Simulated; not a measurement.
# C6H4F2 (SMILES Fc1ccccc1F): MP2/6-31G(d) (spherical functions)

What is the vertical ionisation energy of C6H4F2 at MP2/6-31G* (spherical functions)? 

Program for the calculation: unnamed code.

44 further runs of the same task are left out: 44 set aside as unsound or not needed. Runs told in other sessions of the task aren't counted.

## 1. The system as given

C6H4F2 has 12 atoms, charge 0, and is taken as a singlet. SMILES: `Fc1ccccc1F`. Geometry: relaxed at PBE0-D4/def2-TZVP.

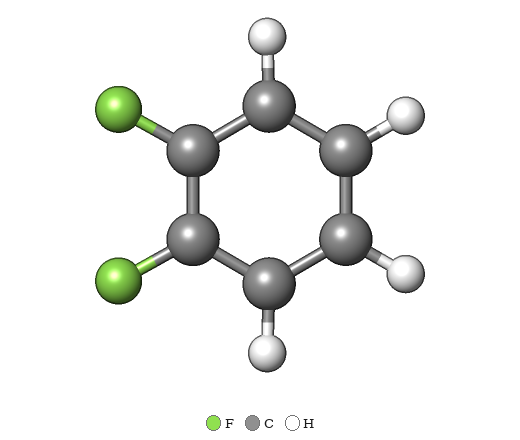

The structure, seen from a chosen angle (fluorine green, carbon grey, hydrogen white).

## 2. The energy at MP2/6-31G(d) (spherical functions)

Contents of molecule.yaml:

```yaml
crystal:
  periodic: [false, false, false]
  atoms:
    - {symbol: F, position_ang: [0.529800, -1.275780, 2.289700]}
    - {symbol: C, position_ang: [0.281210, -0.624590, 1.154620]}
    - {symbol: C, position_ang: [0.959140, 0.538320, 0.853380]}
    - {symbol: C, position_ang: [0.682690, 1.198640, -0.335280]}
    - {symbol: C, position_ang: [-0.266080, 0.692850, -1.210110]}
    - {symbol: C, position_ang: [-0.945740, -0.477280, -0.903200]}
    - {symbol: C, position_ang: [-0.667800, -1.130620, 0.279420]}
    - {symbol: F, position_ang: [-1.307580, -2.255390, 0.595380]}
    - {symbol: H, position_ang: [1.695040, 0.909930, 1.555870]}
    - {symbol: H, position_ang: [1.213360, 2.111870, -0.574460]}
    - {symbol: H, position_ang: [-0.482110, 1.207920, -2.137930]}
    - {symbol: H, position_ang: [-1.691930, -0.895860, -1.567390]}
basis:
  gaussian: {orbitals: 6-31G_st_-spherical.json}
correlation: {method: mp2, frozen_orbitals: {C: 1, F: 1, H: 0}}
accuracy: high
```

The basis set 6-31G* is read from a file made from the Basis Set Exchange's data (not shown).

Started as:

```
$ dft run molecule.yaml --threads 1 --pin off --max-ram 3480MiB --events-out events.jsonl --progress --plain --runs-dir runs
```

Standard output:

```text
Warning: RAYON_NUM_THREADS=1 ignored (pool sized by the plan → 1); use --threads N
Functional definition: HF
  name "HF"
  exchange = exact_x
  correlation = 0
2911 factors; integrals over basis functions are off by at most 7.6e-9 eV
mean field evaluation 1: about -11653.5060 eV, gradient 3.7e1 eV
mean field evaluation 2: about -11653.6636 eV, gradient 3.7e1 eV
mean field evaluation 4: about -11657.1521 eV, gradient 5.2e0 eV
mean field evaluation 8: about -11657.2333 eV, gradient 2.5e-1 eV
mean field -11657.23360922 eV, -428.3954335821 hartree, gradient 8.7e-8 eV, S^2 0.000000; 0 other end points of the search recorded, 0 dependent functions left out; unrestricted orbitals would lower it
mean field evaluation 16: about -11657.2421 eV, gradient 3.3e0 eV
8 core orbitals not correlated: weight in the atoms' cores, before any rotation towards them, 1.000 or more for the frozen orbitals, at most 0.000 for the correlated occupied ones
reference -11657.23360922 eV, -428.3954335821 hartree; 21, 21 occupied and 91, 91 virtual orbitals, 2911 factors
second order -29.34255980 eV of doubles, -0.00000000 eV of singles
Total energy: -11686.57616902 eV, -429.4737527655 hartree
```

Wall time 6 s (1 thread of Intel Xeon 6975P-C (Granite Rapids), shared host); peak memory 0.48 GiB.

## 3. The doublet cation, same level

Contents of job.yaml:

```yaml
crystal:
  periodic: [false, false, false]
  atoms:
    - {symbol: F, position_ang: [0.529800, -1.275780, 2.289700]}
    - {symbol: C, position_ang: [0.281210, -0.624590, 1.154620]}
    - {symbol: C, position_ang: [0.959140, 0.538320, 0.853380]}
    - {symbol: C, position_ang: [0.682690, 1.198640, -0.335280]}
    - {symbol: C, position_ang: [-0.266080, 0.692850, -1.210110]}
    - {symbol: C, position_ang: [-0.945740, -0.477280, -0.903200]}
    - {symbol: C, position_ang: [-0.667800, -1.130620, 0.279420]}
    - {symbol: F, position_ang: [-1.307580, -2.255390, 0.595380]}
    - {symbol: H, position_ang: [1.695040, 0.909930, 1.555870]}
    - {symbol: H, position_ang: [1.213360, 2.111870, -0.574460]}
    - {symbol: H, position_ang: [-0.482110, 1.207920, -2.137930]}
    - {symbol: H, position_ang: [-1.691930, -0.895860, -1.567390]}
basis:
  gaussian:
    orbitals: 6-31G_st_-spherical.json
total_charge: 1
magnetization:
  spin_polarized: true
  initial_magnetization: 1
correlation:
  method: mp2
  frozen_orbitals: {C: 1, F: 1, H: 0}
accuracy: high
```

The basis set 6-31G* is read from a file made from the Basis Set Exchange's data (not shown).

Started as:

```
$ dft run job.yaml --threads 1 --pin off --max-ram 3480MiB --events-out events.jsonl --progress --plain --runs-dir runs
```

Standard output:

```text
Warning: RAYON_NUM_THREADS=1 ignored (pool sized by the plan → 1); use --threads N
[... 4 set-up lines as earlier in the session ...]
2910 factors; integrals over basis functions are off by at most 7.6e-9 eV
mean field evaluation 1: about -11644.3944 eV, gradient 3.1e1 eV
mean field evaluation 2: about -11644.4022 eV, gradient 3.1e1 eV
mean field evaluation 4: about -11648.8719 eV, gradient 4.2e0 eV
mean field evaluation 8: about -11649.0680 eV, gradient 1.8e-1 eV
mean field evaluation 16: about -11648.2335 eV, gradient 6.7e0 eV
mean field evaluation 32: about -11648.5822 eV, gradient 1.8e0 eV
mean field -11649.06923324 eV, -428.0953982989 hartree, gradient 3.3e-8 eV, S^2 0.864906; 6 other end points of the search recorded, 0 dependent functions left out
8 core orbitals not correlated: weight in the atoms' cores, before any rotation towards them, 1.000 or more for the frozen orbitals, at most 0.000 for the correlated occupied ones
reference -11649.06923324 eV, -428.0953982989 hartree; 21, 20 occupied and 91, 92 virtual orbitals, 2910 factors
second order -28.21563244 eV of doubles, -0.00000000 eV of singles
Total energy: -11677.28486568 eV, -429.1323036658 hartree
```

It took 17 s on 1 thread of Intel Xeon 6975P-C (Granite Rapids), shared host; peak memory 0.6 GiB.

## 4. Outcome

At MP2/6-31G* (spherical functions), 8 core orbitals frozen:

| quantity | value |
| --- | --- |
| singlet C6H4F2: total energy | -429.47375 Eh |
| singlet C6H4F2: correlation energy (8 core orbitals frozen) | -1078.3 mEh |
| doublet cation: total energy | -429.13230 Eh |
| doublet cation: correlation energy (8 core orbitals frozen) | -1036.9 mEh |
| doublet cation: ⟨S²⟩ of the reference determinant | 0.865 |
| vertical ionisation energy (to the doublet cation) | 9.291 eV |

In words: The vertical ionisation energy comes to 9.29 eV (214 kcal/mol). The restricted solution (singlet C6H4F2) is unstable to spin breaking: an unrestricted one lies lower. ⟨S²⟩ (doublet cation) is 0.86 where a pure doublet has 0.75: the reference is spin-contaminated.
